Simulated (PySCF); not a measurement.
**Excited-state calculation, with input and output: CH6OSi**

The run: excited-state calculation of CH6OSi, SMILES C[SiH2]O. Method and program: TDDFT PBE0/def2-SVPD, vertical, gas phase, core orbitals frozen in the response (PySCF 2.14.0).

The geometry comes from this level: GFN2-xTB.

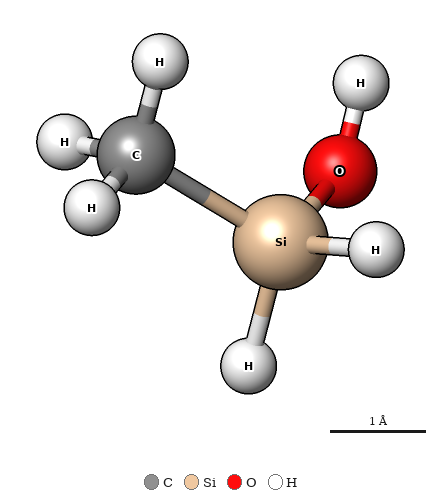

Figure 1. The input geometry (ball-and-stick view, seen at a tilt).

**Summary**

- outcome: converged
- total energy: −406.049025 hartree
- HOMO: −8.42 eV
- LUMO: 0.25 eV
- dipole moment: 1.67 D
- mean polarisability: 43.85 a.u.
- lowest singlet excitation: 7.21 eV
- hardware: 1 CPU thread, shared host
- wall time: 6.9 s
- peak memory: 0.5 GiB

**Input file**
```
{"job": {"kind": "uv", "xc": "PBE0", "basis": "def2-SVPD", "nstates": 6, "ntriplets": 2}, "charge": 0, "multiplicity": 1}
C     -1.170078    -0.046910    -0.019363
Si     0.690882    -0.417874     0.052893
O      1.578562     0.864816    -0.415328
H     -1.753825    -0.933938     0.204250
H     -1.467419     0.299552    -1.005757
H     -1.460249     0.719089     0.696272
H      1.096077    -1.414382    -0.929017
H      1.041040    -0.795281     1.426972
H      1.458572     1.730921    -0.036101
```

The first line tells a small driver script what to run in PySCF; the rest is the geometry in Å.

Launched with:
```bash
OMP_NUM_THREADS=1 python <driver script> task.json out
```

**Log**
```
coarse grid: 7520 points
cycle   1  E = -405.8961782741  dE =  8.808e-02  |g| = 6.954e-01  |ddm| = 3.178e+00
cycle   2  E = -405.7623206543  dE =  1.339e-01  |g| = 1.078e+00  |ddm| = 1.442e+00
cycle   3  E = -405.9906318782  dE = -2.283e-01  |g| = 9.292e-02  |ddm| = 8.617e-01
cycle   4  E = -405.9923794605  dE = -1.748e-03  |g| = 3.350e-02  |ddm| = 1.238e-01
cycle   5  E = -405.9926705855  dE = -2.911e-04  |g| = 4.024e-03  |ddm| = 3.821e-02
cycle   6  E = -405.9926748784  dE = -4.293e-06  |g| = 4.809e-04  |ddm| = 6.075e-03
final grid: 66576 points
cycle   7  E = -406.0490153287  dE = -1.067e-05  |g| = 6.601e-03  |ddm| = 3.513e-02
cycle   8  E = -406.0490056417  dE =  9.687e-06  |g| = 9.518e-03  |ddm| = 1.386e-02
cycle   9  E = -406.0490249424  dE = -1.930e-05  |g| = 7.429e-04  |ddm| = 8.079e-03
cycle  10  E = -406.0490250594  dE = -1.170e-07  |g| = 7.489e-05  |ddm| = 6.914e-04
cycle  11  E = -406.0490250610  dE = -1.587e-09  |g| = 1.766e-05  |ddm| = 1.279e-04
cycle  12  E = -406.0490250611  dE = -1.070e-10  |g| = 3.599e-06  |ddm| = 3.190e-05
```

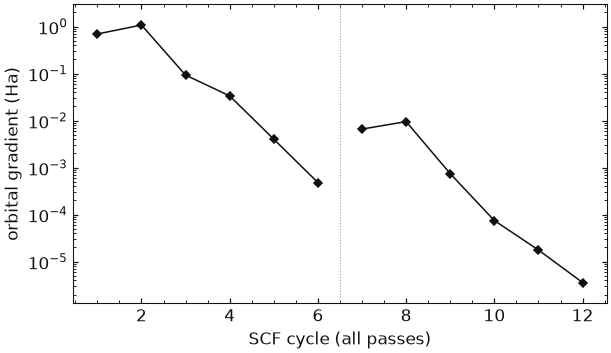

Figure 2. Convergence of the self-consistent field: orbital gradient against the SCF cycle. The dotted line marks the change from a coarse to the final integration grid. The first 6 cycles use a coarse grid, the final grid takes over at cycle 7, and the field converges after 12 cycles in all.

```
converged SCF energy = -406.0490250611

Static polarisability (au): isotropic 43.854, principal 41.239 42.253 48.071

Singlet excitations
state   eV       nm        f      main configurations
  1   7.2122    171.9   0.00582   H->L 0.95
  2   7.8182    158.6   0.00273   H-1->L 0.95
  3   8.0256    154.5   0.05714   H->L+1 0.95
  4   8.5174    145.6   0.02346   H-1->L+1 0.94
  5   8.6720    143.0   0.01359   H->L+3 0.61, H->L+2 0.28
  6   8.7802    141.2   0.10742   H->L+2 0.68, H->L+3 0.27

Triplet excitations (Tamm-Dancoff, eV): 6.8956 7.4550
```

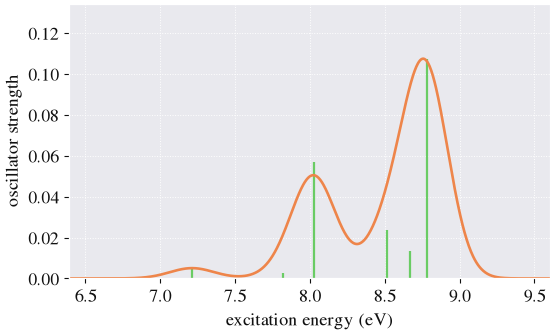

Figure 3. Computed excitations as sticks (degenerate states added up, dark ones marked on the axis), with a Gaussian envelope of 0.35 eV full width at half maximum, scaled to the tallest. Of the 6 states the lowest lies at 7.21 eV (f = 0.006); the strongest line is at 8.78 eV, or 141 nm (f = 0.107).

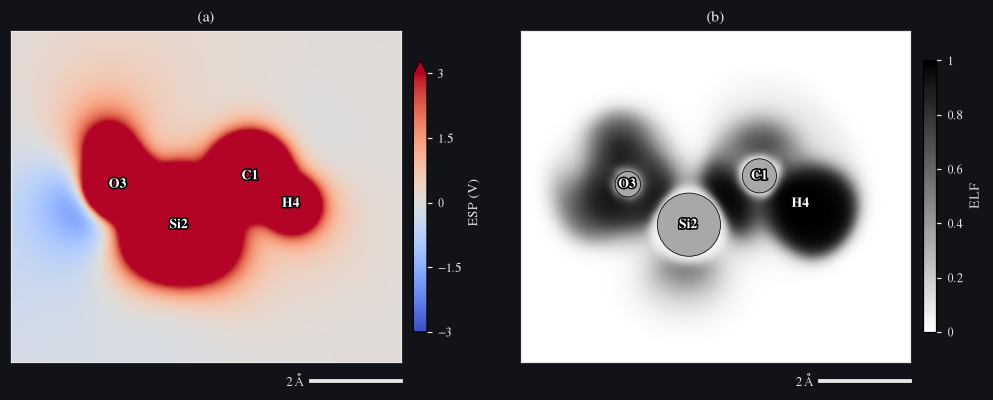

Figure 4. (a) electrostatic potential; (b) electron localisation function on the plane of atoms Si2, C1 and H4. Grey discs, where drawn, cover atomic cores. The section cuts through C, Si, O and H sites. C–H (1.09 Å): the ELF climbs to about 1 towards the hydrogen, as it does in any bond to H (a covalent bond by its length).

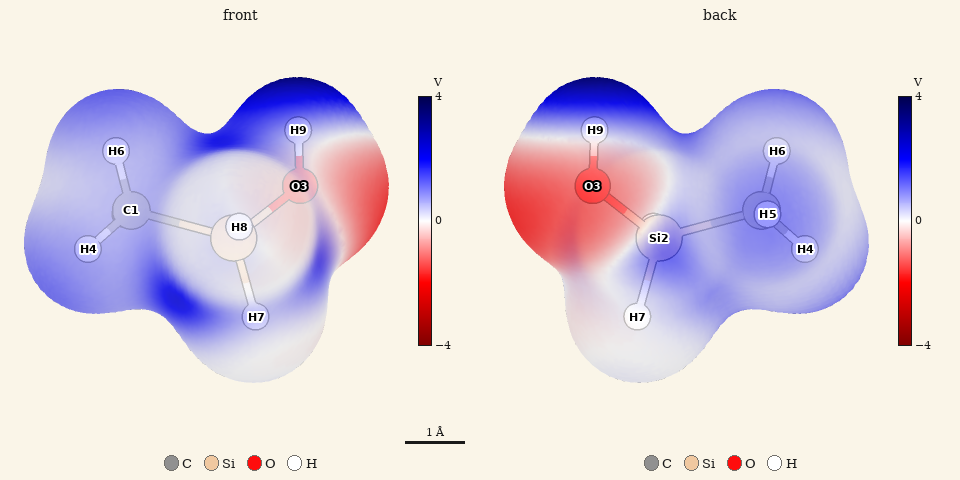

Figure 5. The molecular electrostatic potential painted on the density surface at 0.004 e/bohr³, seen at a tilt and from behind; the colour scale runs from red (negative) to blue (positive). Its dipole moment is 1.67 D.

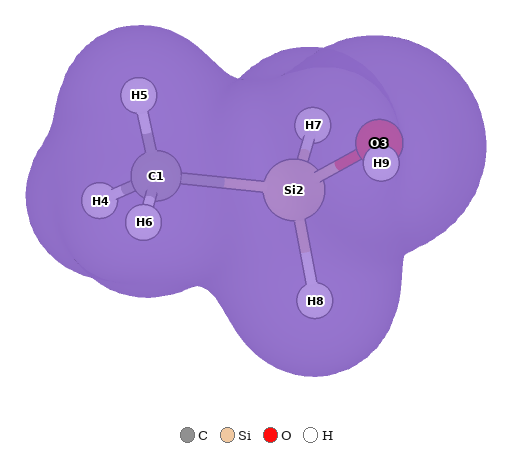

Figure 6. Isosurface of the electron density at 0.05 e/Å³ (purple), seen from the side. At this value the surface is in one piece. On the grid the lowest density along these lines, outside the cores, is 0.97 e/Å³ (Si–O, 1.63 Å), 0.76 e/Å³ (C–Si, 1.90 Å), 2.4 e/Å³ (O–H, 0.95 Å) and 1.8 e/Å³ (C–H, 1.09 Å).

Hardware: one thread of Arm Neoverse V1. The machine was shared with other jobs.
